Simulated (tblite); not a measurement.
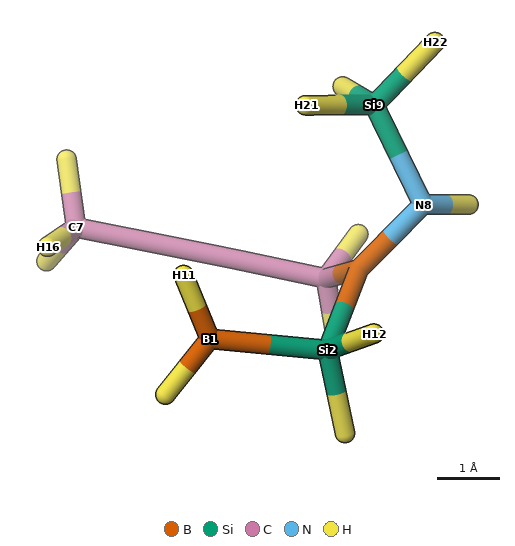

Figure 1. The input geometry (stick view, seen at a tilt; atoms are numbered from 1 in the order of the input).

C4H13B2NSi2: geometry relaxation (part 1 of 3)

C4H13B2NSi2, computed with GFN2-xTB geometry optimisation, gas phase (tblite 0.8.0).

It belongs to a series of runs on one base structure; here: H on B replaced by NHSiH3.

## Input
```
{"job": {"kind": "relax", "xc": "GFN2-xTB", "basis": "xTB"}, "charge": 0, "multiplicity": 1}
B     -0.121300     2.226300     1.353600
Si    -1.493300     1.934700    -0.006800
B     -1.239500     0.166800    -0.786100
C      0.041100    -0.128100    -1.689800
C      1.238400    -0.171400    -0.831700
C      2.216600    -0.196500    -0.143200
C      3.409500    -0.220700     0.709200
N     -2.366100    -0.848100    -0.653400
Si    -1.794300    -2.202000     0.380800
H      0.639500     3.111000     1.232100
H     -0.033000     1.479300     2.261100
H     -2.817700     1.995500     0.636900
H     -1.392000     2.958800    -1.033700
H      0.157900     0.652500    -2.456100
H     -0.074000    -1.108400    -2.184300
H      3.272100     0.488000     1.566600
H      4.299800     0.072700     0.122100
H      3.550900    -1.253900     1.113600
H     -2.570400    -1.235800    -1.602000
H     -0.642500    -2.861600    -0.243700
H     -1.406700    -1.667100     1.700000
H     -2.885400    -3.172800     0.554000
```

The first line tells a small driver script what to run in tblite; the rest is the geometry in Å.

Launched with:
```bash
OMP_NUM_THREADS=1 python <driver script> task.json out
```

## The program's output
```
step      E/eV     max force
  0    -651.72832    2.082
  1    -651.85610    2.413
  2    -651.88725    2.676
  3    -651.97850    0.436
  4    -651.99655    0.381
  5    -652.03688    0.395
  6    -652.05052    0.430
  7    -652.08570    0.391
  8    -652.10473    0.368
  9    -652.11877    0.247
 10    -652.12642    0.260
 11    -652.13258    0.240
 12    -652.13879    0.241
 13    -652.14586    0.261
 14    -652.15292    0.222
 15    -652.16061    0.222
 16    -652.16959    0.284
 17    -652.18064    0.296
 18    -652.19314    0.234
 19    -652.20479    0.247
 20    -652.21425    0.229
 21    -652.22369    0.255
 22    -652.23644    0.259
 23    -652.25465    0.308
 24    -652.28085    0.393
 25    -652.31528    0.491
 26    -652.35592    0.499
 27    -652.40104    0.589
 28    -652.43538    0.610
 29    -652.45975    0.822
 30    -652.50222    0.447
 31    -652.54273    0.349
 32    -652.57340    0.398
 33    -652.59140    0.322
 34    -652.60435    0.200
 35    -652.61464    0.365
 36    -652.62289    0.242
 37    -652.63217    0.206
 38    -652.64117    0.189
 39    -652.64681    0.224
 40    -652.65438    0.229
 41    -652.66190    0.199
 42    -652.66917    0.228
 43    -652.67568    0.174
 44    -652.68148    0.173
 45    -652.68651    0.182
 46    -652.69077    0.131
 47    -652.69465    0.125
 48    -652.69752    0.113
 49    -652.69974    0.096
 50    -652.70164    0.094
 51    -652.70356    0.135
 52    -652.70604    0.163
 53    -652.70961    0.143
 54    -652.71475    0.173
 55    -652.72115    0.228
 56    -652.72788    0.179
 57    -652.73424    0.211
 58    -652.74089    0.226
 59    -652.74813    0.186
 60    -652.75597    0.211
 61    -652.76258    0.214
 62    -652.76782    0.192
 63    -652.77118    0.167
 64    -652.77402    0.118
 65    -652.77636    0.104
 66    -652.77794    0.116
 67    -652.77979    0.095
 68    -652.78134    0.079
 69    -652.78289    0.078
 70    -652.78405    0.064
 71    -652.78509    0.052
 72    -652.78573    0.047
 73    -652.78617    0.051
 74    -652.78653    0.041
 75    -652.78689    0.045
 76    -652.78727    0.045
 77    -652.78772    0.059
 78    -652.78824    0.066
 79    -652.78871    0.044
 80    -652.78906    0.036
 81    -652.78935    0.037
 82    -652.78974    0.057
 83    -652.79035    0.080
 84    -652.79116    0.080
 85    -652.79198    0.068
 86    -652.79272    0.060
 87    -652.79348    0.052
 88    -652.79433    0.061
 89    -652.79513    0.058
 90    -652.79573    0.051
 91    -652.79619    0.042
 92    -652.79672    0.055
 93    -652.79736    0.066
 94    -652.79800    0.070
 95    -652.79854    0.064
 96    -652.79901    0.048
 97    -652.79949    0.055
 98    -652.79992    0.041
 99    -652.80022    0.042
100    -652.80048    0.038
101    -652.80084    0.048
102    -652.80138    0.067
103    -652.80202    0.062
104    -652.80256    0.046
105    -652.80290    0.104
106    -652.80311    0.152
107    -652.80341    0.041
108    -652.80371    0.059
109    -652.80391    0.060
110    -652.80413    0.049
111    -652.80435    0.044
112    -652.80463    0.059
113    -652.80495    0.070
114    -652.80530    0.043
115    -652.80568    0.039
116    -652.80606    0.045
117    -652.80647    0.059
118    -652.80705    0.057
119    -652.80786    0.075
120    -652.80881    0.075
121    -652.80963    0.068
122    -652.81013    0.046
123    -652.81042    0.046
124    -652.81065    0.034
125    -652.81086    0.034
126    -652.81105    0.036
127    -652.81122    0.032
128    -652.81140    0.035
129    -652.81163    0.023
130    -652.81184    0.030
131    -652.81198    0.029
132    -652.81212    0.024
133    -652.81230    0.026
134    -652.81253    0.032
135    -652.81283    0.047
136    -652.81316    0.052
137    -652.81347    0.044
138    -652.81371    0.038
139    -652.81393    0.038
140    -652.81417    0.044
141    -652.81446    0.050
142    -652.81475    0.048
143    -652.81496    0.029
144    -652.81508    0.023
145    -652.81516    0.019
146    -652.81521    0.015
147    -652.81524    0.011
148    -652.81526    0.011
149    -652.81528    0.010
150    -652.81530    0.010
151    -652.81533    0.011
152    -652.81537    0.015
153    -652.81541    0.021
154    -652.81546    0.024
155    -652.81552    0.022
156    -652.81559    0.017
157    -652.81565    0.016
158    -652.81571    0.019
159    -652.81578    0.017
160    -652.81585    0.017
161    -652.81592    0.022
162    -652.81602    0.028
163    -652.81616    0.035
164    -652.81636    0.045
165    -652.81664    0.046
166    -652.81703    0.048
167    -652.81737    0.058
168    -652.81788    0.055
169    -652.81838    0.048
170    -652.81922    0.046
171    -652.81961    0.053
172    -652.82024    0.041
173    -652.82043    0.081
174    -652.82093    0.058
175    -652.82122    0.043
176    -652.82170    0.043
177    -652.82196    0.039
178    -652.82253    0.039
179    -652.82297    0.048
180    -652.82318    0.061
181    -652.82362    0.035
182    -652.82389    0.033
183    -652.82417    0.026
184    -652.82425    0.021
185    -652.82438    0.027
186    -652.82446    0.022
187    -652.82452    0.018
188    -652.82457    0.014
189    -652.82462    0.012
190    -652.82466    0.016
191    -652.82471    0.018
192    -652.82475    0.014
193    -652.82479    0.014
194    -652.82483    0.016
195    -652.82488    0.021
196    -652.82492    0.017
197    -652.82496    0.011
198    -652.82499    0.012
199    -652.82501    0.011
200    -652.82503    0.010
```

## Trajectory as extended XYZ (Å, eV, eV/Å), 22 of the 201 frames kept, from step=0 to step=200
```
22
Properties=species:S:1:pos:R:3:forces:R:3 step=0 energy=-651.72832
B    -0.1213    2.2263    1.3536    0.0330  -0.0770   0.0010
Si   -1.4933    1.9347   -0.0068    0.2330  -0.2910   0.9360
B    -1.2395    0.1668   -0.7861   -1.4090  -0.7240  -0.2040
C     0.0411   -0.1281   -1.6898    0.0240  -0.4070   0.2460
C     1.2384   -0.1714   -0.8317   -0.7850   0.1410  -0.6830
C     2.2166   -0.1965   -0.1432    0.6970   0.0440   0.5650
C     3.4095   -0.2207    0.7092   -0.2560  -0.1200   0.2720
N    -2.3661   -0.8481   -0.6534    1.9740  -0.4470  -0.4880
Si   -1.7943   -2.2020    0.3808   -0.5470   0.7250  -0.2020
H     0.6395    3.1110    1.2321    0.0600  -0.1670   0.1870
H    -0.0330    1.4793    2.2611    0.0860   0.2530  -0.0790
H    -2.8177    1.9955    0.6369   -0.1570   0.2050  -0.1670
H    -1.3920    2.9588   -1.0337   -0.2350   0.3520  -0.3980
H     0.1579    0.6525   -2.4561    0.1650  -0.2230   0.1370
H    -0.0740   -1.1084   -2.1843    0.2930   0.2650  -0.0780
H     3.2721    0.4880    1.5666    0.1520  -0.5800  -0.7220
H     4.2998    0.0727    0.1221   -0.4300  -0.1520   0.3450
H     3.5509   -1.2539    1.1136   -0.0380   0.8110  -0.2920
H    -2.5704   -1.2358   -1.6020    0.0950   0.3050   1.0090
H    -0.6425   -2.8616   -0.2437    0.0660  -0.1370   0.0840
H    -1.4067   -1.6671    1.7000   -0.0570   0.0210  -0.2860
H    -2.8854   -3.1728    0.5540    0.0360   0.2050  -0.1830
22
Properties=species:S:1:pos:R:3:forces:R:3 step=10 energy=-652.12642
B    -0.0836    2.2165    1.3856   -0.0370   0.0120   0.0350
Si   -1.4929    1.9197    0.0617    0.0890  -0.0640  -0.0090
B    -1.2597    0.1654   -0.8428    0.0550   0.0040   0.0270
C     0.0435   -0.1270   -1.7294    0.0050   0.0770   0.0460
C     1.1889   -0.1426   -0.8278    0.0490   0.0240  -0.0890
C     2.1699   -0.1821   -0.1368   -0.0260   0.0100  -0.0160
C     3.3620   -0.2208    0.6909   -0.0880   0.0110  -0.0320
N    -2.1895   -0.9199   -0.6544   -0.0440   0.0010   0.0390
Si   -1.7718   -2.2244    0.4024    0.0260  -0.0160   0.0280
H     0.7145    3.0717    1.2899   -0.0290  -0.0920  -0.0760
H     0.0213    1.5230    2.3267   -0.0420   0.0120  -0.0250
H    -2.8711    2.0871    0.5809    0.0570  -0.0650   0.0550
H    -1.5162    2.9411   -1.0209    0.0350   0.0310   0.0050
H     0.2241    0.6483   -2.4804    0.0240  -0.0570  -0.0560
H     0.0086   -1.1065   -2.2261   -0.0310   0.1630  -0.0610
H     3.2473    0.4726    1.5247    0.0420  -0.0270   0.0100
H     4.2403    0.0669    0.1079   -0.0930  -0.0100   0.0280
H     3.5154   -1.2289    1.0802   -0.0160   0.0500   0.0010
H    -2.5705   -1.2739   -1.5217    0.0680  -0.0310  -0.0660
H    -0.6153   -2.9762   -0.1456   -0.1250  -0.0410   0.2240
H    -1.4191   -1.5983    1.6794   -0.0240  -0.0900  -0.0570
H    -2.9565   -3.0925    0.4548    0.1050   0.1000  -0.0140
22
Properties=species:S:1:pos:R:3:forces:R:3 step=19 energy=-652.20479
B    -0.0764    2.1862    1.4095    0.0700  -0.0290  -0.0150
Si   -1.4654    1.9035    0.0808    0.0450  -0.1280   0.0060
B    -1.2162    0.1871   -0.8706    0.0680  -0.1870  -0.0330
C     0.0480   -0.0619   -1.8183    0.1370   0.0660  -0.0220
C     1.1953   -0.0940   -0.9180   -0.0050  -0.0890   0.0720
C     2.0990   -0.1469   -0.1272    0.0510  -0.0060  -0.0840
C     3.3003   -0.2098    0.6897   -0.0730   0.0200  -0.0340
N    -2.0880   -0.9389   -0.6785   -0.0260  -0.1350   0.1140
Si   -1.7731   -2.2148    0.4479    0.0100  -0.1270   0.1450
H     0.7676    2.9766    1.2241    0.0560  -0.0610   0.0710
H    -0.0211    1.5438    2.3907    0.0030   0.0770  -0.0410
H    -2.8255    2.0246    0.6352   -0.1190  -0.0330   0.0400
H    -1.5127    2.9370   -0.9812    0.0080   0.1130  -0.0350
H     0.2432    0.7141   -2.5607   -0.0590   0.0810  -0.0540
H    -0.0064   -1.0261   -2.3432    0.0440   0.1140   0.0250
H     3.2288    0.4728    1.5379   -0.0570  -0.0060  -0.0590
H     4.1641    0.0751    0.0835   -0.0400  -0.0400   0.0710
H     3.4532   -1.2220    1.0721   -0.0470   0.0690  -0.0720
H    -2.4345   -1.3309   -1.5470    0.1660  -0.0110  -0.0380
H    -0.6504   -3.1437    0.1413   -0.1290   0.1990  -0.0690
H    -1.4365   -1.6001    1.7321   -0.1210   0.0510  -0.0540
H    -3.0038   -3.0125    0.3994    0.0190   0.0600   0.0650
22
Properties=species:S:1:pos:R:3:forces:R:3 step=29 energy=-652.45975
B     0.0419    2.0312    1.4006    0.0810   0.0860   0.2190
Si   -1.3885    1.7364    0.1296    0.2620  -0.1750  -0.0120
B    -1.0406    0.0935   -0.9109    0.1070  -0.2920  -0.7610
C     0.0334    0.1693   -2.1132    0.5990   0.1560  -0.0630
C     1.1774    0.0377   -1.2123    0.1360   0.0690   0.2340
C     1.9710   -0.0265   -0.3078    0.0540  -0.0740  -0.1880
C     3.0772   -0.1635    0.6268   -0.0910  -0.0070  -0.0180
N    -1.5148   -1.2231   -0.7036   -0.4770   0.0270   0.0330
Si   -1.9347   -2.1755    0.7046    0.2390  -0.0640  -0.1700
H     1.0762    2.5229    1.1654   -0.0210   0.0110  -0.1620
H    -0.1266    1.7409    2.5146    0.0490  -0.1490   0.2630
H    -2.7146    1.6780    0.7693   -0.1860   0.0510   0.0080
H    -1.4793    2.9304   -0.7429   -0.1730  -0.0350  -0.1620
H     0.1699    1.1008   -2.6824   -0.2740  -0.0960   0.2200
H     0.1059   -0.6552   -2.8485   -0.3640   0.1920   0.3420
H     2.9414    0.5128    1.4801    0.0110  -0.1690  -0.2010
H     4.0127    0.0907    0.1176   -0.0760  -0.0700   0.1360
H     3.1289   -1.1981    0.9907    0.0280   0.2510  -0.0590
H    -1.5418   -1.7514   -1.5818    0.2230  -0.0320   0.6210
H    -0.9182   -3.2604    0.7515   -0.1990   0.1500   0.0070
H    -1.8206   -1.3857    1.9419   -0.0910  -0.0090  -0.3010
H    -3.2664   -2.7859    0.5100    0.1640   0.1780   0.0120
22
Properties=species:S:1:pos:R:3:forces:R:3 step=38 energy=-652.64117
B     0.0646    1.9867    1.4489   -0.0820   0.0130  -0.0560
Si   -1.3565    1.6672    0.1398   -0.0560  -0.0040   0.0290
B    -1.0584    0.0667   -0.9894    0.1610   0.0170   0.0980
C     0.0520    0.2227   -2.1387    0.0710  -0.0950   0.0510
C     1.2207    0.0780   -1.2809   -0.0450   0.0830   0.0940
C     2.0179   -0.0327   -0.3882    0.1040  -0.0120   0.0090
C     3.0646   -0.1645    0.6088    0.0280  -0.0170  -0.0450
N    -1.4966   -1.2400   -0.7119    0.0100   0.0440  -0.0350
Si   -1.9652   -2.1275    0.7108   -0.1040  -0.0590   0.0780
H     1.0984    2.4511    1.1372   -0.1220  -0.0280   0.0330
H    -0.0878    1.7403    2.5876    0.0720  -0.0460  -0.0790
H    -2.7054    1.6162    0.7553   -0.0360   0.0070   0.0400
H    -1.5241    2.8597   -0.7455    0.0150  -0.0990   0.0160
H     0.0886    1.1910   -2.6447   -0.0140  -0.0800   0.0220
H     0.0773   -0.5710   -2.8929   -0.0790   0.0670  -0.0330
H     2.8722    0.5141    1.4432   -0.0080  -0.0620  -0.0810
H     4.0380    0.0770    0.1794   -0.0070   0.0160  -0.0130
H     3.1000   -1.1880    0.9866   -0.0340   0.0300  -0.0060
H    -1.2933   -1.9036   -1.4524    0.0540   0.0280  -0.0300
H    -0.9845   -3.2209    0.8010   -0.0130   0.0110   0.0570
H    -1.9307   -1.2869    1.9002    0.0430   0.1010  -0.0460
H    -3.3021   -2.7163    0.5450    0.0400   0.0850  -0.1010
```

Run time: the GFN2-xTB geometry optimisation behind this (22 atoms in its input) needed 3.7 s (wall time) on one thread of Arm Neoverse N1, with a peak memory of 0.18 GiB. The host was shared with other jobs, which can slow a run.
